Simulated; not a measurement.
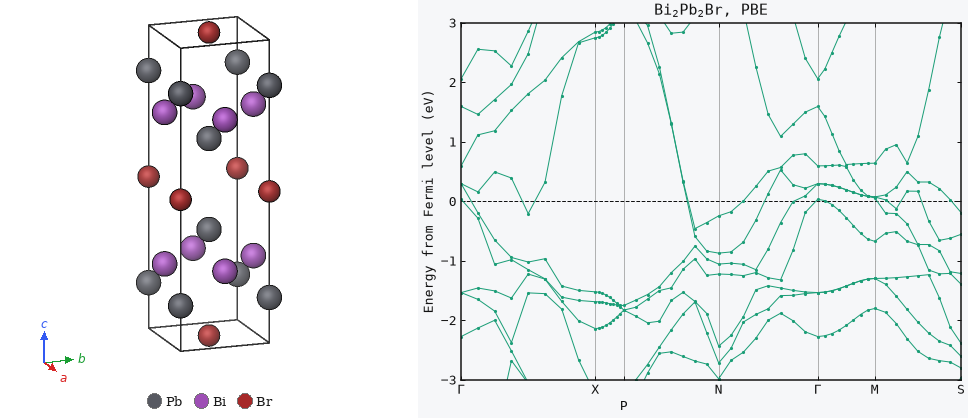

The picture comes from a calculation with the program.

Band structure, beside the structure. Energies are counted from the Fermi level. The path runs straight from each named point to the next.

Input of the run:

```
crystal:
  lattice:
    - [0.0, 4.45929, 0.0]
    - [4.45929, 0.0, 0.0]
    - [2.229645, 2.229645, -7.413142]
  atoms:
    - { symbol: Pb, position: [0.15, 0.15, 0.7] }
    - { symbol: Pb, position: [0.85, 0.85, 0.3] }
    - { symbol: Bi, position: [0.75, 0.25, 0.5] }
    - { symbol: Bi, position: [0.25, 0.75, 0.5] }
    - { symbol: Br, position: [0.5, 0.5, 0.0] }
  symmetry: { tolerance: 0.0003 }
kpoints:
  mp_grid: { grid: [8, 8, 5], shift: [0, 0, 0] }
  band_path:
    path:
      - [0.0, 0.0, 0.0]
      - [0.5, 0.5, 0.5]
      - [0.5, 0.5, 0.25]
      - [0.0, 0.5, 0.0]
      - [0.0, 0.0, 0.0]
      - [0.0, 0.0, -0.5]
      - [0.0, 0.45476894, -0.27261553]
    npoints: 8
magnetization:
  spin_polarized: false
scf:
  occupations: { method: fermi_dirac }
  lower_state_search: "off"
  max_iter: 200
hamiltonian:
  pseudopotentials: { kind: paw }
  xc: pbe
basis:
  ecutwfc: 420
  fft_grid_basis: typed
output:
  forces: true
  stress: true
  eigenvalues: true
  bader: true
  populations: true
  elf: true
  write_potential: true
  volumetric_format: npy
  dos:
    e_range: [-12, 8]
    de: 0.05
    projected: { site_lists: { Bi: [Bi], Br: [Br], Pb: [Pb] } }
checkpoint:
  read: saved_state
```

Does this material conduct, going by its bands?

Answer. A metal: bands cross the Fermi level along this path.

Which levels at X lie nearest to the Fermi level?

Answer. At X the nearest levels lie 1.52 eV below and 2.75 eV above the Fermi level.

The structure was built from a prototype or by substitution, so it need not be a known phase. The atoms aren't at rest in this cell (largest force 8.7 eV/Å), so the relaxed material can differ. The cell is at 33 GPa in this functional. Spin-orbit coupling is left out, which matters for Bi and Pb.

Cost: the run behind this (5 atoms in its input) needed 76 s of wall time on one thread (processor not recorded). The program was a development build.
